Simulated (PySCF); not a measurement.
**C₂H₁₁NSi₂ (SMILES CN[SiH2]C[SiH3]): density, localisation and related maps**

```xyz
16

C    -1.9712    0.3162    0.9694
N    -1.3452    0.6423   -0.2897
Si   -0.2846   -0.4080   -1.1446
C     1.1076   -0.9497    0.0271
Si    2.0498    0.4456    0.9007
H    -2.2127    1.2309    1.5156
H    -2.8935   -0.2643    0.8450
H    -1.2785   -0.2698    1.5688
H    -1.9348    1.2432   -0.8451
H     0.2061    0.4193   -2.2485
H    -0.9169   -1.6297   -1.6875
H     1.8180   -1.5380   -0.5540
H     0.7073   -1.6321    0.7779
H     3.0954   -0.1465    1.7482
H     2.6873    1.3208   -0.0855
H     1.1581    1.2287    1.7584
```

Geometry: GFN2-xTB.

These are results of CAM-B3LYP/def2-SVPD, SCF density, gas phase (PySCF), not measurements.

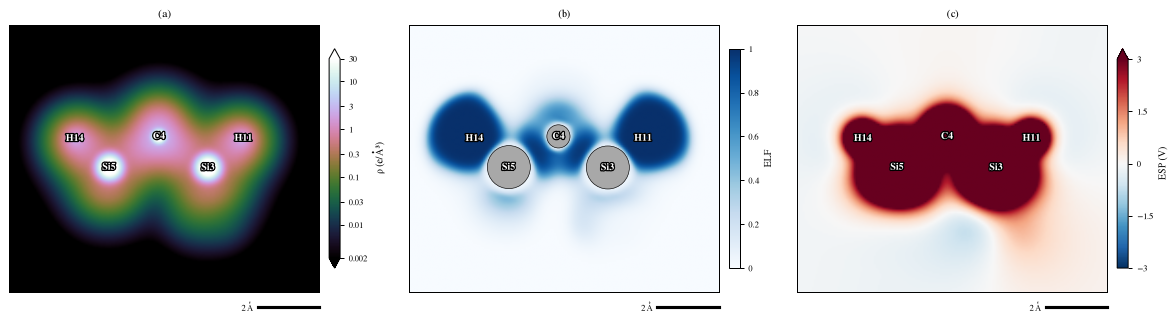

Figure 1. (a) electron density; (b) electron localisation function; (c) electrostatic potential on the plane of atoms C4, Si5 and H14. Grey discs cover the atomic cores in the ELF map.

> Interpret the plot.

Atoms in the plane: Si, C and H.
C–Si (1.90 Å): the density is about 0.91 e/Å³ at the midpoint; the ELF peaks at about 0.95 between the atoms; localised, covalent bonding.
Si–H (1.48 Å): the density is about 0.78 e/Å³ at the midpoint; the ELF climbs to about 1 towards the hydrogen, as it does in any bond to H.
In this plane, outside the dense part of the molecule, the potential is most negative (−0.7 V) near N2, which lies off the plane.

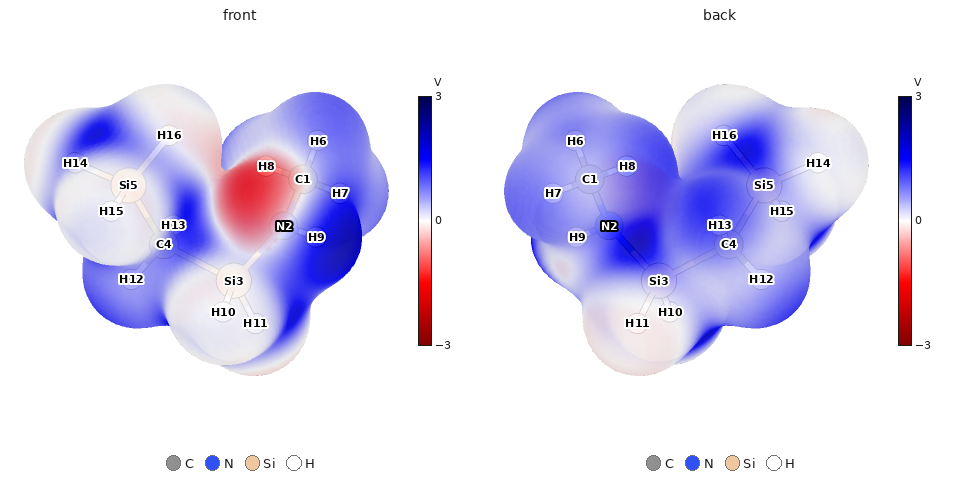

Figure 2. The electrostatic potential painted on the density surface at 0.004 e/bohr³, seen from the front and from behind; the colour scale runs from red (negative) to blue (positive).

> Where is the surface potential most negative and most positive?

The most negative region (about −1.3 V) lies over N2, the most positive (about +2.0 V) over H9. N2 is a likely acceptor of a hydrogen bond.

> What dipole moment does the calculation give?

Its dipole moment is 1.15 D.

Time and hardware: the TDDFT CAM-B3LYP/def2-SVPD run behind this (16 atoms in its input) needed 64 s on one thread of Intel Xeon at 2.7 GHz, with a peak memory of 0.9 GiB. The host was shared with other jobs.
